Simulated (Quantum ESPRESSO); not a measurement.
# Which band structure is which?

GeSe and SnSe in single layers of one structure, both from a PBE calculation by Quantum ESPRESSO. They differ in one element alone, Ge and Sn, which stand in one column of the periodic table. Each panel has its zero at its own valence-band top.

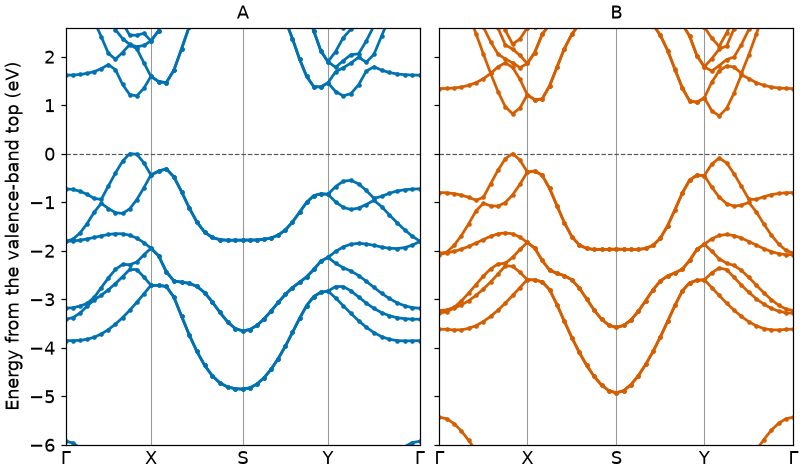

**Which panel shows which compound? The gap falls down the column in these runs.**

A is GeSe and B is SnSe.

| compound | a (Å) | gap on the path (eV) | kind | valence top | conduction bottom |
| --- | --- | --- | --- | --- | --- |
| GeSe | 4.29 | 1.19 | indirect | between X and Γ (about 25 % of the way from X) | between X and Γ (about 17 % of the way from X) |
| SnSe | 4.32 | 0.78 | indirect | between X and Γ (about 17 % of the way from X) | between Y and Γ (about 17 % of the way from Y) |

Both gaps are indirect on this path. Spin–orbit coupling is left out, which matters most for the heaviest of them.

Measured cost of this study's runs, whether or not they are used above (Quantum ESPRESSO's pw.x, PBE, 4 atoms, cutoff 40 Ry), on shared hosts:

| run | formula | k-mesh | hardware | wall time |
| --- | --- | --- | --- | --- |
| SCF | GeSe | 8×8×1 | 4 MPI ranks of Arm Neoverse V2 | 31 s |
| bands at fixed density | GeSe | – | 4 MPI ranks of Arm Neoverse V2 | 51 s |
| SCF | SnSe | 8×8×1 | 4 MPI ranks of Arm Neoverse V1 | 54 s |
| bands at fixed density | SnSe | – | 4 MPI ranks of Arm Neoverse V1 | 93 s |

Each time is that of one step. Some steps read the files of earlier runs, which need not all be listed here.

[This study's Quantum ESPRESSO runs used version 7.5.]
